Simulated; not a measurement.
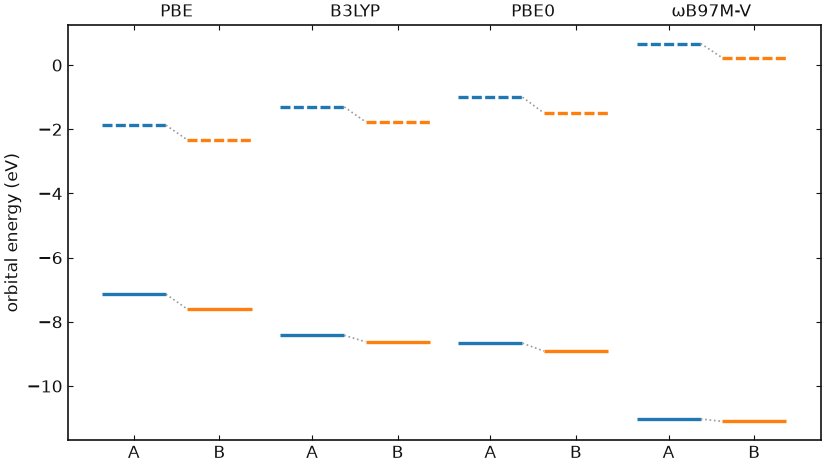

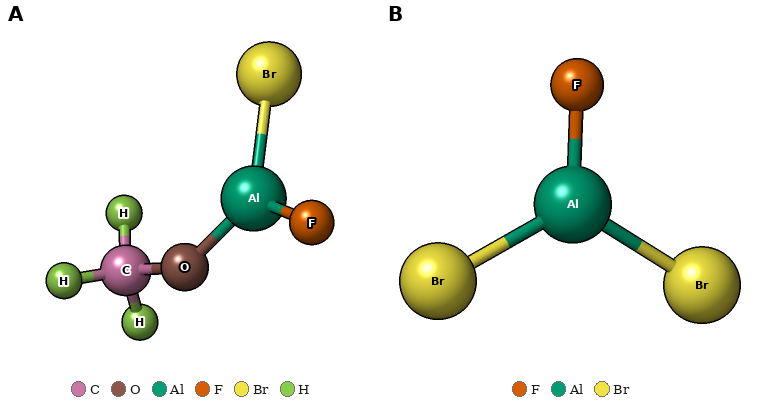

One change: A, CH₃AlBrFO (SMILES C[O][Al]([F])[Br]), becomes B, AlBr₂F (SMILES [F][Al]([Br])[Br]). CH₃O (bound through O) on Al is replaced by Br. HOMO (solid) and LUMO (dashed) computed in def2-TZVPP at PBE0-D4/def2-TZVP geometries, both minima by their frequencies, gas phase. Empty levels above zero depend strongly on the basis.

### What does the change do to HOMO and LUMO?

PBE: the HOMO falls by 0.46 eV, the LUMO falls by 0.46 eV, and the separation goes from 5.27 to 5.27 eV. B3LYP: the HOMO falls by 0.20 eV, the LUMO falls by 0.47 eV, and the separation goes from 7.12 to 6.85 eV. PBE0: the HOMO falls by 0.24 eV, the LUMO falls by 0.49 eV, and the separation goes from 7.66 to 7.42 eV. ωB97M-V: the HOMO falls by 0.08 eV, the LUMO falls by 0.44 eV, and the separation goes from 11.69 to 11.33 eV.

### Do the functionals agree on the effect?

They agree on the direction for both levels; the HOMO shift lies between −0.46 and −0.08 eV and the LUMO shift between −0.49 and −0.44 eV, while the separations themselves differ by up to 6.4 eV between functionals.

Known limits of this run: one conformer of each flexible molecule.
